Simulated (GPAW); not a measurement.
# Polarising 1T-MgI2 monolayer with a field along the normal

The dipole of the cell at several fields, atoms fixed. What does the strongest field give, and what length does the slope stand for?

**Method.** GPAW 26.7.0, plane waves (400 eV), PAW setups, PBE, 9×9 mesh, a dipole layer in the vacuum; geometry relaxed without an applied field with GPAW. The cell's area is 15.31 Å², and e/ε0 = 180.95 V Å.

Results, with one row withheld:

```
field (V/Å)  dipole (e Å)
       −0.2       −0.0877
       −0.1       −0.0438
      −0.05       −0.0219
       0.05        0.0219
        0.1        0.0438
        0.2        0.0877
        0.3             ?
```

Q: What is the dipole at 0.3 V/Å?

Worked answer. A line through the 6 points has the slope α = 0.438 e Å per V/Å and the intercept p₀ = 0.0000 e Å (r.m.s. residual 2.8e−05). At 0.3 V/Å it gives p = 0.0000 + 0.438 × 0.3 = 0.1315 e Å; the run gives 0.1316 e Å, so the response stays linear to 0.0 % of the induced part. Dividing by ε0 and the area: α/(ε0 A) = 0.438 × 180.95 / 15.31 = 5.18 Å, against 3.35 Å between the outer nuclei. For a gapped layer this length is t(1 − 1/ε), so it fixes ε only once a thickness t is chosen.

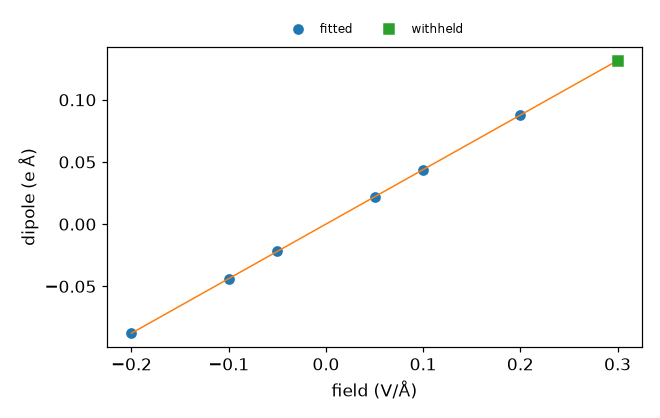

The line and the withheld run.

Caveats: This is the electronic response alone; ions that move would add to it in polar layers. No run was spin-polarised, so magnetic states weren't tested. Spin-orbit coupling is left out, which matters for the heavier atoms here.

Measured cost of this study's runs, whether or not they are used above (GPAW, PBE, MgI2, 3 atoms, k-mesh 9×9), all on 1 thread of Arm Neoverse V2, shared host:

| run | cutoff | runs | wall time |
| --- | --- | --- | --- |
| relaxation | 600 eV | 1 | 6.5 min |
| whole script | 400 eV | 8 | 20 to 86 s each |

[Logs are printed without paths, hosts, clocks, repeated set-up lines and the standing remarks that a program may print on its own settings, such as how far it seeks lower states.]
